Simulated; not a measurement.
# BClH5NO: the cost of one run

Program: an electronic-structure code. Level of theory: RKS PBE0/6-31G*. These are calculated values, not measurements.

## 1. The starting structure

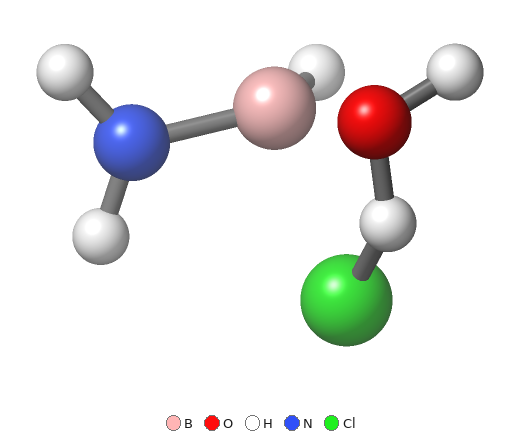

The starting structure, seen from a chosen angle (boron pink, oxygen red, hydrogen white, nitrogen blue, chlorine green).

Structure file:

```xyz
9

B     0.0000    0.0000    0.0000
O     0.0000    0.0000    1.7600
H    -0.9095   -0.2814    2.0971
N     1.3423    0.0000   -0.7750
H     1.8089   -0.9179   -1.0268
H     1.7937    0.9179   -1.0532
H    -1.0305    0.0000   -0.5950
Cl    0.0968    2.0475    0.6811
H     0.0529    1.1186    1.6763
```

## 2. A restrained relaxation towards end A

Springs on the bonds that form and break draw the guess towards this end; the thresholds are loose.

The input, input.yaml:

```yaml
crystal:
  periodic: [false, false, false]
  atoms:
    - { symbol: B, position_ang: [0.0, 0.0, 0.0] }
    - { symbol: O, position_ang: [0.0, 0.0, 1.76] }
    - { symbol: H, position_ang: [-0.9095, -0.2814, 2.0971] }
    - { symbol: "N", position_ang: [1.3423, 0.0, -0.775] }
    - { symbol: H, position_ang: [1.8089, -0.9179, -1.0268] }
    - { symbol: H, position_ang: [1.7937, 0.9179, -1.0532] }
    - { symbol: H, position_ang: [-1.0305, 0.0, -0.595] }
    - { symbol: Cl, position_ang: [0.0968, 2.0475, 0.6811] }
    - { symbol: H, position_ang: [0.0529, 1.1186, 1.6763] }
basis:
  gaussian: { orbitals: "6-31G*" }
hamiltonian:
  xc: pbe0
relax:
  f_tol: 0.15
  max_steps: 25
  restrain:
    - { distance: [0, 7], at: 3.06, k: 30.0 }
    - { distance: [8, 1], at: 2.21, k: 30.0 }
    - { distance: [0, 1], at: 1.41, k: 30.0 }
    - { distance: [8, 7], at: 1.37, k: 30.0 }
```

On the command line:

```bash
> dft run input.yaml --threads 1 --pin off --max-ram 2048MiB --backend cpu --events-out ev --progress --plain --runs-dir out
```

**Question.** How long does this run take on 1 thread of Arm Neoverse V2, shared host, and how much memory does it need?

About 44 s, with a peak of 0.16 GiB.
